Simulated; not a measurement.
# Nudged elastic band of SiH₂Cl₂O

System: SiH₂Cl₂O.
Method: RKS B3LYP/def2-SVP.

One setting was made poor on purpose. It belongs to a series of runs on one base structure; here: band between the two ends. Figures and captions count atoms from 1; the log counts them from 0 in places.

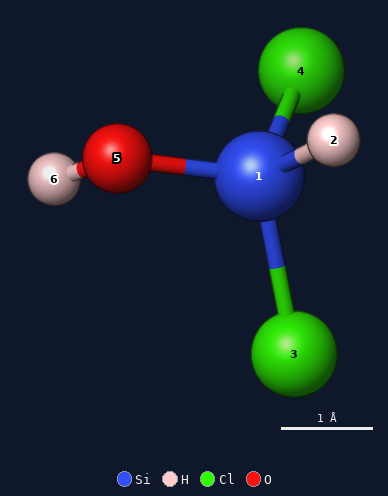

*The structure as given in the input (ball-and-stick view, seen at a tilt; atoms are numbered from 1 in the order of the input).*

Bond lengths as drawn: Cl–Si 2.07 Å, H–O 0.97 Å, H–Si 1.47 Å and O–Si 1.64 Å.

Input file
```yaml
crystal:
  periodic: [false, false, false]
  atoms:
    - { symbol: Si, position_ang: [0.074925, 0.020614, 0.42918] }
    - { symbol: H, position_ang: [-0.091074, 0.414499, 1.836004] }
    - { symbol: Cl, position_ang: [2.078531, -0.274086, 0.005179] }
    - { symbol: Cl, position_ang: [-0.61303, 1.52636, -0.812333] }
    - { symbol: O, position_ang: [-0.782641, -1.365865, 0.211749] }
    - { symbol: H, position_ang: [-0.780011, -1.790823, -0.655177] }
basis:
  gaussian: { orbitals: def2-SVP }
hamiltonian:
  xc: b3lyp
neb:
  order_check: false
  images: 5
  f_tol: 0.5
  max_iterations: 60
  final_atoms:
    - { symbol: Si, position_ang: [-1.10665454, 0.02330079, 0.17499835] }
    - { symbol: H, position_ang: [1.73108263, 0.43689227, 2.22013603] }
    - { symbol: Cl, position_ang: [2.23793401, -0.09925092, 1.15952798] }
    - { symbol: Cl, position_ang: [-1.06986506, 1.58599153, -1.24563393] }
    - { symbol: O, position_ang: [-0.96438096, -1.27649498, -0.86588189] }
    - { symbol: H, position_ang: [-0.94141607, -2.13973968, -0.42854455] }
  initial_path:
    images:
      - { positions_ang: [[0.074925, 0.020614, 0.42918], [-0.091074, 0.414499, 1.836004], [2.078531, -0.274086, 0.005179], [-0.61303, 1.52636, -0.812333], [-0.782641, -1.365865, 0.211749], [-0.780011, -1.790823, -0.655177]] }
      - { positions_ang: [[0.05655442, 0.01123868, 0.28372496], [0.11184789, 0.29462183, 1.74903494], [2.12357936, -0.18033827, 0.26265667], [-0.70476689, 1.58510601, -0.83861971], [-0.76154034, -1.37656656, -0.05523136], [-0.93897444, -1.80336269, -0.3869635]] }
      - { positions_ang: [[0.03818385, 0.00186336, 0.13826991], [0.31476978, 0.17474467, 1.66206588], [2.16862771, -0.08659054, 0.52013434], [-0.79650378, 1.64385203, -0.86490642], [-0.74043968, -1.38726812, -0.32221172], [-1.09793789, -1.81590239, -0.11874999]] }
      - { positions_ang: [[0.01981327, -0.00751197, -0.00718513], [0.51769167, 0.0548675, 1.57509682], [2.21367607, 0.00715719, 0.77761202], [-0.88824067, 1.70259804, -0.89119313], [-0.71933901, -1.39796968, -0.58919208], [-1.25690133, -1.82844208, 0.14946351]] }
      - { positions_ang: [[-0.355676, 0.00275895, 0.0535427], [0.92215532, 0.18220909, 1.79010989], [2.22176205, -0.02831218, 0.90491734], [-0.94878213, 1.6637292, -1.00934007], [-0.80101966, -1.35747812, -0.68142202], [-1.15173958, -1.93220795, -0.04320584]] }
      - { positions_ang: [[-0.73116527, 0.01302987, 0.11427053], [1.32661897, 0.30955068, 2.00512296], [2.22984803, -0.06378155, 1.03222266], [-1.0093236, 1.62486036, -1.127487], [-0.88270031, -1.31698655, -0.77365195], [-1.04657783, -2.03597382, -0.2358752]] }
      - { positions_ang: [[-1.10665454, 0.02330079, 0.17499835], [1.73108263, 0.43689227, 2.22013603], [2.23793401, -0.09925092, 1.15952798], [-1.06986506, 1.58599153, -1.24563393], [-0.96438096, -1.27649498, -0.86588189], [-0.94141607, -2.13973968, -0.42854455]] }
```

Run as:
```bash
dft run input.yaml --threads 1 --pin off --max-ram 2048MiB --backend cpu --events-out ev --progress --plain --runs-dir out
```

Log
```
Engine: dft, aarch64-unknown-linux-gnu
Functional definition: B3LYP
  parameter a0 = 0.2
  parameter ax = 0.72
  parameter ac = 0.81
  exchange = (1 - a0 - ax)*slater_x + ax*b88_x + a0*exact_x
  correlation = (1 - ac)*vwn_rpa_c + ac*lyp_c
765 factors; integrals over basis functions are off by at most 3.6e-4 eV
mean field evaluation 1: about -34991.4313 eV, gradient 5.0e1 eV
mean field evaluation 2: about -34980.9225 eV, gradient 8.9e1 eV
mean field evaluation 4: about -34995.6861 eV, gradient 2.6e0 eV
mean field evaluation 8: about -34995.7005 eV, gradient 1.5e-2 eV
mean field -34995.70054015 eV, -1286.0682739127 hartree, gradient 2.0e-5 eV, S^2 0.000000; 0 other end points of the search recorded, 0 dependent functions left out
the calculation of the forces begins
reference -34995.70074968 eV, -1286.0682816129 hartree; 29, 29 occupied and 49, 49 virtual orbitals, 765 factors
769 factors; integrals over basis functions are off by at most 1.0e-3 eV
mean field evaluation 16: about -34961.0815 eV, gradient 1.2e2 eV
mean field -34993.46209834 eV, -1285.9860126935 hartree, gradient 3.7e-5 eV, S^2 0.000000; 0 other end points of the search recorded, 0 dependent functions left out
[... from here on the field's lines of each further geometry are left out, up to the last ...]
NEB iter   1: max|band force component| = 7.904e1 eV/Å  barrier→ = 12.7233 eV  barrier← = 10.4848 eV  Δτ_max = 0.2000 Å  (170 SCF iters)
NEB iter   2: max|band force component| = 2.481e1 eV/Å  barrier→ = 3.7018 eV  barrier← = 1.4634 eV  Δτ_max = 0.2000 Å  (141 SCF iters)
NEB iter   3: max|band force component| = 1.580e1 eV/Å  barrier→ = 2.6591 eV  barrier← = 0.4207 eV  Δτ_max = 0.1964 Å  (139 SCF iters)
NEB iter   4: max|band force component| = 6.271e0 eV/Å  barrier→ = 3.1821 eV  barrier← = 0.9436 eV  Δτ_max = 0.1191 Å  (140 SCF iters)
NEB iter   5: max|band force component| = 2.463e0 eV/Å  barrier→ = 2.9334 eV  barrier← = 0.6949 eV  Δτ_max = 0.1654 Å  (135 SCF iters)
NEB iter   6: max|band force component| = 1.168e0 eV/Å  barrier→ = 2.8748 eV  barrier← = 0.6364 eV  Δτ_max = 0.1681 Å  (127 SCF iters)
NEB iter   7: max|band force component| = 1.941e0 eV/Å  barrier→ = 2.8311 eV  barrier← = 0.5927 eV  Δτ_max = 0.0870 Å  (127 SCF iters)
NEB iter   8: max|band force component| = 1.689e0 eV/Å  barrier→ = 2.7347 eV  barrier← = 0.4963 eV  Δτ_max = 0.0865 Å  (128 SCF iters)
NEB iter   9: max|band force component| = 8.388e-1 eV/Å  barrier→ = 2.6541 eV  barrier← = 0.4157 eV  Δτ_max = 0.0879 Å  (120 SCF iters)
NEB iter  10: max|band force component| = 1.549e0 eV/Å  barrier→ = 2.6373 eV  barrier← = 0.3988 eV  CI = image 3  Δτ_max = 0.1731 Å  (121 SCF iters)
the calculation of the forces begins
reference -34993.43831449 eV, -1285.9851386532 hartree; 29, 29 occupied and 49, 49 virtual orbitals, 769 factors
766 factors; integrals over basis functions are off by at most 1.1e-3 eV
mean field evaluation 480: about -34992.5663 eV, gradient 8.7e0 eV
mean field -34992.79879781 eV, -1285.9616368487 hartree, gradient 5.5e-5 eV, S^2 0.000000; 1 other end points of the search recorded, 0 dependent functions left out
the calculation of the forces begins
reference -34992.79901061 eV, -1285.9616446690 hartree; 29, 29 occupied and 49, 49 virtual orbitals, 766 factors
NEB iter  11: max|band force component| = 2.559e-1 eV/Å  barrier→ = 2.9017 eV  barrier← = 0.6633 eV  CI = image 3  Δτ_max = 0.0000 Å  (263 SCF iters)
```

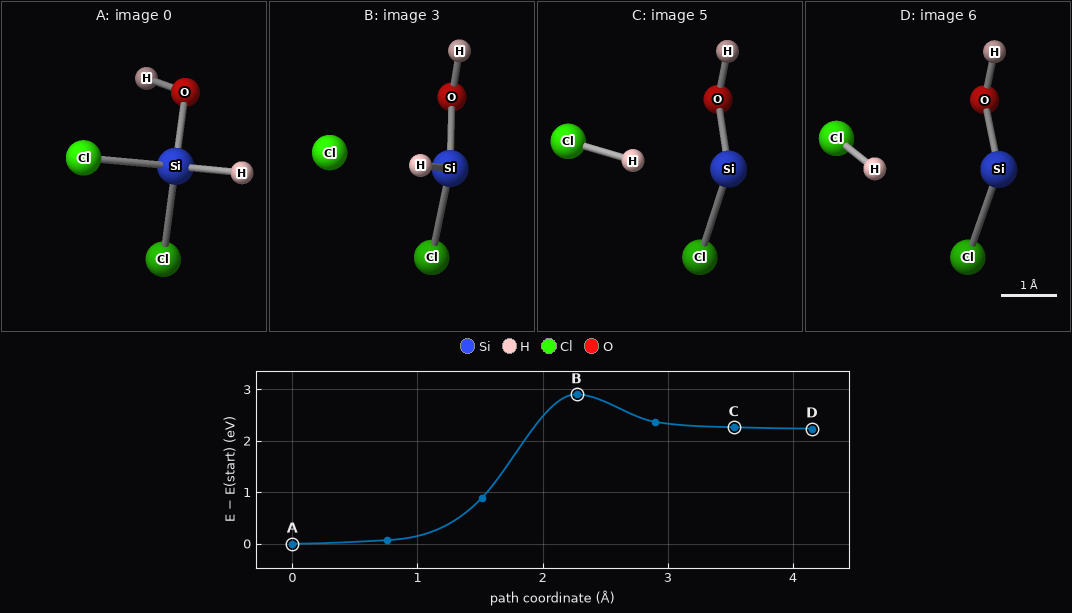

*Images of the last band (counted from 0; ball-and-stick, seen at a tilt) above the energy along the path; the line is a cubic interpolation that uses the forces.*

The highest image is number 3, 2.902 eV above the start and 0.663 eV above the end (the climbing image); the end lies 2.238 eV above the start. The path is 4.15 Å long. The band converged in 11 iterations.

```
Total energy: -34992.79901061 eV, -1285.9616446690 hartree
Atom 0 at    -0.466903     0.125458     0.315623 Å, force     0.041755    -0.022815     0.261928 eV/Å
Atom 1 at     0.664920     0.136797     1.444689 Å, force     0.050338    -0.017131    -0.008271 eV/Å
Atom 2 at     2.158751    -0.139661     0.750553 Å, force    -0.098838    -0.001940    -0.015011 eV/Å
Atom 3 at    -0.676891     1.670223    -1.005351 Å, force    -0.015334     0.182411    -0.208813 eV/Å
Atom 4 at    -0.933295    -1.225153    -0.506629 Å, force     0.047943    -0.024926     0.059357 eV/Å
Atom 5 at    -0.859882    -2.036965     0.015717 Å, force    -0.025865    -0.115598    -0.089190 eV/Å
Dipole moment:    -0.539618    -0.275675     0.228936 e Å
this run last wrote the band of iteration 11 to [file]
```

The last band as extended XYZ (Å, eV, eV/Å)
```
6
Properties=species:S:1:pos:R:3:forces:R:3 image=0 energy=-34995.70054
Si    0.0749    0.0206    0.4292    0.0036   0.0129   0.0084
H    -0.0911    0.4145    1.8360    0.0018   0.0037   0.0007
Cl    2.0785   -0.2741    0.0052   -0.0015   0.0002  -0.0011
Cl   -0.6130    1.5264   -0.8123    0.0016  -0.0102   0.0022
O    -0.7826   -1.3659    0.2117   -0.0025  -0.0072  -0.0089
H    -0.7800   -1.7908   -0.6552   -0.0030   0.0006  -0.0014
6
Properties=species:S:1:pos:R:3:forces:R:3 image=1 energy=-34995.63210
Si    0.0249    0.0636    0.3407   -0.1076   0.0580   0.0952
H    -0.0982    0.3347    1.7864   -0.1058   0.0420  -0.0315
Cl    2.0202   -0.3787    0.0243    0.0371  -0.0367  -0.1310
Cl   -0.5512    1.7389   -0.7144    0.0836  -0.0632   0.0576
O    -0.9424   -1.1696   -0.1693    0.1403  -0.1723  -0.0006
H    -0.5666   -2.0581   -0.2532   -0.0476   0.1722   0.0104
6
Properties=species:S:1:pos:R:3:forces:R:3 image=2 energy=-34994.81246
Si   -0.0417    0.0678    0.2457    1.5199  -0.2396  -0.0948
H     0.2299    0.1935    1.6680   -1.9050   0.3383   0.7890
Cl    2.0972   -0.1802    0.4102   -0.1091  -0.1545  -1.3359
Cl   -0.6597    1.6813   -0.8733    0.2020  -0.1127   0.2885
O    -0.8901   -1.1816   -0.4306    0.2254   0.1153   0.3946
H    -0.8489   -2.0502   -0.0054    0.0668   0.0532  -0.0413
6
Properties=species:S:1:pos:R:3:forces:R:3 image=3 energy=-34992.79880
Si   -0.4669    0.1255    0.3156    0.0418  -0.0228   0.2619
H     0.6649    0.1368    1.4447    0.0503  -0.0171  -0.0083
Cl    2.1588   -0.1397    0.7506   -0.0988  -0.0019  -0.0150
Cl   -0.6769    1.6702   -1.0054   -0.0153   0.1824  -0.2088
O    -0.9333   -1.2252   -0.5066    0.0479  -0.0249   0.0594
H    -0.8599   -2.0370    0.0157   -0.0259  -0.1156  -0.0892
6
Properties=species:S:1:pos:R:3:forces:R:3 image=4 energy=-34993.33199
Si   -0.8276    0.1348    0.3426   -0.2134  -0.0212  -0.0405
H     1.0438    0.1321    1.5048    0.4359  -0.0368  -0.0246
Cl    2.2514   -0.0836    0.9994   -0.0964   0.0399   0.2045
Cl   -0.8004    1.6385   -1.1114   -0.0499   0.0063  -0.0766
O    -0.8902   -1.2310   -0.6072   -0.0706   0.1732  -0.1146
H    -0.8903   -2.0602   -0.1136   -0.0055  -0.1615   0.0517
6
Properties=species:S:1:pos:R:3:forces:R:3 image=5 energy=-34993.43809
Si   -0.9645    0.0843    0.2398   -0.0020  -0.0466  -0.0175
H     1.3442    0.2510    1.8684    0.0461   0.0106   0.0321
Cl    2.3866   -0.0471    1.1625    0.0011  -0.0030   0.0160
Cl   -0.9720    1.6047   -1.2120   -0.0202   0.0014  -0.0252
O    -0.9662   -1.2562   -0.7544   -0.0190   0.0098   0.0134
H    -0.9414   -2.1059   -0.2897   -0.0060   0.0277  -0.0189
6
Properties=species:S:1:pos:R:3:forces:R:3 image=6 energy=-34993.46210
Si   -1.1067    0.0233    0.1750   -0.0027  -0.0071  -0.0122
H     1.7311    0.4369    2.2201    0.0148  -0.0116  -0.0281
Cl    2.2379   -0.0993    1.1595   -0.0140   0.0151   0.0272
Cl   -1.0699    1.5860   -1.2456    0.0041  -0.0047   0.0083
O    -0.9644   -1.2765   -0.8659   -0.0005   0.0112   0.0005
H    -0.9414   -2.1397   -0.4285   -0.0017  -0.0029   0.0043
```

Summary

```json
{"quantity": "outcome", "value": "converged"}
{"quantity": "highest image above the start", "value": "2.902 eV"}
{"quantity": "highest image above the end", "value": "0.663 eV"}
{"quantity": "hardware", "value": "1 thread of Arm Neoverse V1, 24 GiB of memory available, shared host"}
{"quantity": "wall time", "value": "2.8 min"}
{"quantity": "peak memory", "value": "0.18 GiB"}
```

Notes

A deliberately poor setting: loose force. Whether the highest image is a saddle point, and of what order, was not checked.
